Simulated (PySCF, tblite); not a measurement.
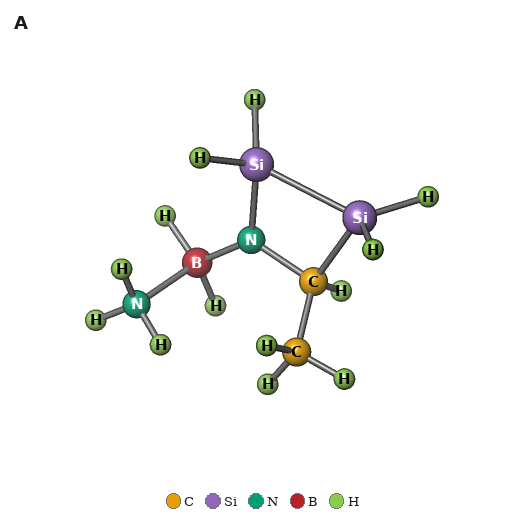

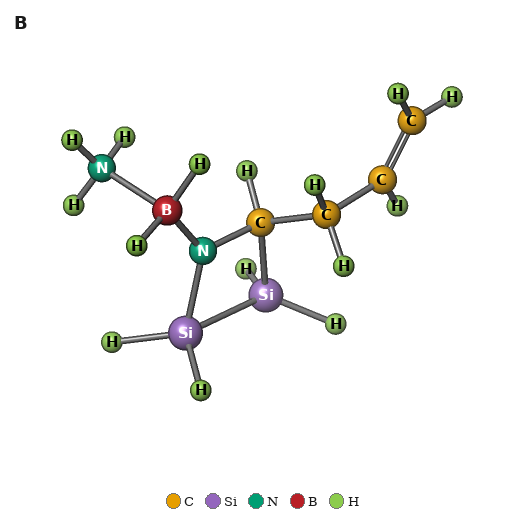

Two related species, optimised with GFN2-xTB; properties computed with PySCF 2.14.0. Both: charge 0, singlet.

Question: Identify both.

Answer: A is C2H13BN2Si2 (C[C@@H]1[SiH2][SiH2]N1[BH2-][NH3+]), B is C4H15BN2Si2 (C=CC[C@H]1[SiH2][SiH2]N1[BH2-][NH3+]).

Compare them. With PBE0/pcSseg-1: dipole moment (D), HOMO–LUMO gap (eV), HOMO energy (Kohn–Sham orbital) (eV), shielding of B (ppm), Hirshfeld charge of B (e), IAO charge of B (e). With GFN2-xTB: mean B–H length (Å), mean B–N length (Å).

```json
{"quantity": "dipole moment (D)", "A": "4.42", "B": "4.68"}
{"quantity": "HOMO–LUMO gap (eV)", "A": "6.18", "B": "6.10"}
{"quantity": "HOMO energy (Kohn–Sham orbital) (eV)", "A": "−6.05", "B": "−6.08"}
{"quantity": "shielding of B (ppm)", "A": "109.4", "B": "110.4"}
{"quantity": "Hirshfeld charge of B (e)", "A": "0.01", "B": "0.01"}
{"quantity": "IAO charge of B (e)", "A": "−0.13", "B": "−0.13"}
{"quantity": "mean B–H length (Å)", "A": "1.191", "B": "1.189"}
{"quantity": "mean B–N length (Å)", "A": "1.600", "B": "1.604"}
```

Each is one conformer, and GFN2-xTB frequency runs at these geometries show minima.

The geometry is semi-empirical. Around B, Si such bond lengths and angles can be off by a tenth of an ångström or more and by several degrees, and values that hang on the shape move with them.

Wall-clock times with 20 to 24 atoms in the input: PBE0/pcSseg-1 NMR shielding in PySCF (2 runs), 73 s to 1.7 min each. They ran on one thread of Arm Neoverse N1. The hosts were shared, so the times are rough.
